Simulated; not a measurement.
## TiTe2 monolayer (1T): energy less the reference against strain, fitted and tested on a withheld row

System: TiTe2 monolayer (1T), 1 Ti and 2 Te in the cell. From the study “TiTe2 monolayer (1T) under uniaxial strain along the armchair direction, normal to a, with the width clamped”.

Method: DFT PBE, scalar-relativistic, plane waves, PAW; PAW set soft_1. Settings shared by all rows: cutoff 420 eV. The width is clamped, so the contraction across the strain that a free sheet shows is left out. Spin-orbit coupling is left out, which can matter for the heavy elements here. The starting cell was built on a prototype and not taken from a measurement. Only the zone centre was solved, so an instability at another wavevector cannot show here.

Energies are extrapolated to zero smearing, and E0 is that at rest; the cell is clamped and the atoms are relaxed; all runs use 12×12×1 k points and Methfessel-Paxton smearing of 0.2 eV.

The table, with one value held back:

```tsv
strain (%)	energy less the reference (meV/atom)
-3	5.24
-2	2.32
-1	?
0	0.00
1	0.56
2	2.26
3	5.06
4	8.87
5	13.60
```

Fit the rows given and predict the energy less the reference at strain = -1 %.

**Law.** Counted from rest, the energy starts with the square of the strain, and a cubic term holds the first anharmonic part. In symbols, E = c2 x² + c3 x³, x in %, with energy less the reference in meV/atom.

**Fit.** Least squares on 7 rows gives c2 = 0.57061 and c3 = -0.0049334.

```tsv
strain (%)	computed	fit	computed − fit
-3	5.24	5.269	-0.029
-2	2.32	2.322	-0.002
1	0.56	0.566	-0.006
2	2.26	2.243	0.017
3	5.06	5.002	0.058
4	8.87	8.814	0.056
5	13.60	13.649	-0.049
```

The cubic term is negative, so stretching costs less than compression of the same size.

**Prediction.** At strain = -1 % the law predicts 0.576 meV/atom. The computed value is 0.58 meV/atom, within one unit of its last digit of the prediction. The row lies between fitted rows, so this is an interpolation. The miss is of the size of the rounding of the printed values.

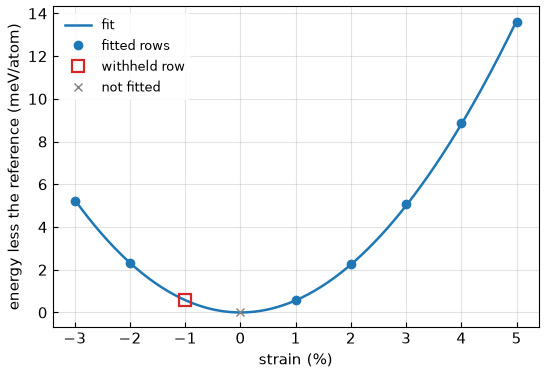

The rows, the fitted law and the withheld row.

Measured cost of this study's runs, whether or not they are used above (PBE, TiTe2, 3 atoms, cutoff 420 eV), all on 8 threads of AMD EPYC 9B45 (Zen 5), shared host:

| run | k-mesh | runs | wall time |
| --- | --- | --- | --- |
| cell relaxation | 6×6×1 | 1 | 3.7 s |
| cell relaxation | 12×12×1 | 2 | 3.7 to 5.8 s each |
| DFPT phonons | 12×12×1 | 9 | 21 to 30 s each |
| relaxation of atoms | 12×12×1 | 8 | 5.3 to 6.6 s each |

[Logs are printed without paths, hosts, clocks, repeated set-up lines and the standing remarks that a program may print on its own settings, such as how far it seeks lower states.]

[Hosts, paths, dates, database ids (printed as entryN), source tags and the programs' standing remarks are cut or masked in the printed files.]
